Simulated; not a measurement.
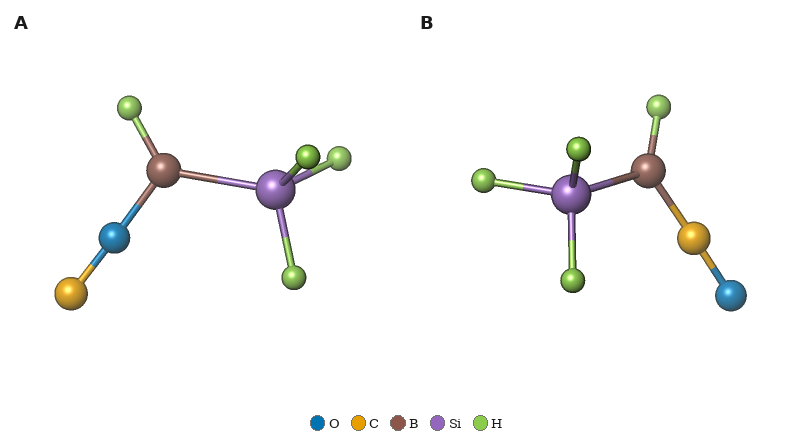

2 stationary structures of one formula. The species has charge −1 and is a spin singlet. Geometries: PBE0-D4/def2-TZVPD. Electronic energies: RHF-CCSD(T) (frozen core)/def2-TZVPPD, without zero-point energy. No frequency run is at hand to confirm each as a minimum. Each is one conformer, not always the lowest.

**Which structure is the most stable?**

B is lowest (Cs); A lies 3.114 eV above it (Cs).

Of two timed runs behind this (CCSD(T)/def2-TZVPPD; inputs of 8 atoms), the shorter took 1.8 min of wall time and the longer 1.9 min, on 2 threads of Arm Neoverse V2. The hosts were shared with other jobs. The program was a development build.
